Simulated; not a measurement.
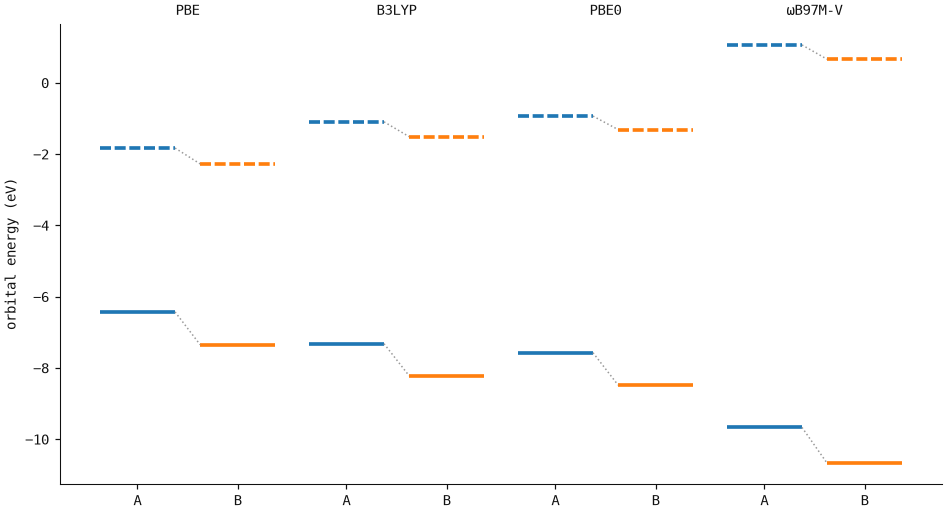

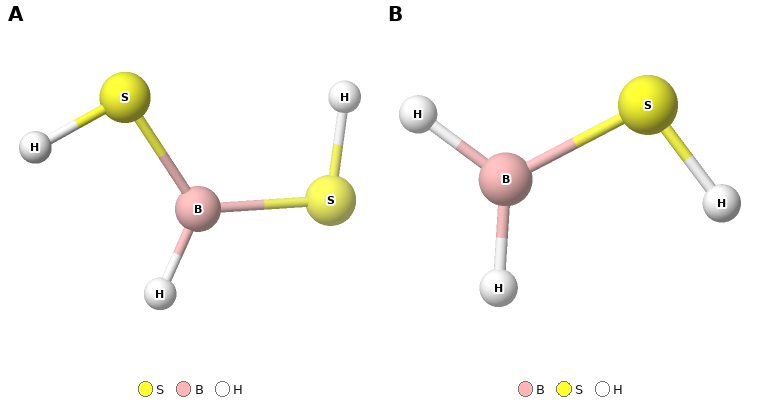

One change: A, BH₃S₂ (SMILES SBS), becomes B, BH₃S (SMILES BS). SH on B is replaced by H. HOMO (solid) and LUMO (dashed) computed in def2-TZVPP at PBE0-D4/def2-TZVP geometries, both minima by their frequencies, gas phase. Empty levels above zero depend strongly on the basis.

**What does the change do to HOMO and LUMO?**

PBE: the HOMO falls by 0.92 eV, the LUMO falls by 0.44 eV, and the separation goes from 4.60 to 5.07 eV. B3LYP: the HOMO falls by 0.90 eV, the LUMO falls by 0.42 eV, and the separation goes from 6.23 to 6.71 eV. PBE0: the HOMO falls by 0.91 eV, the LUMO falls by 0.38 eV, and the separation goes from 6.64 to 7.17 eV. ωB97M-V: the HOMO falls by 1.00 eV, the LUMO falls by 0.40 eV, and the separation goes from 10.73 to 11.33 eV.

**Do the functionals agree on the effect?**

They agree on the direction for both levels; the HOMO shift lies between −1.00 and −0.90 eV and the LUMO shift between −0.44 and −0.38 eV, while the separations themselves differ by up to 6.3 eV between functionals.
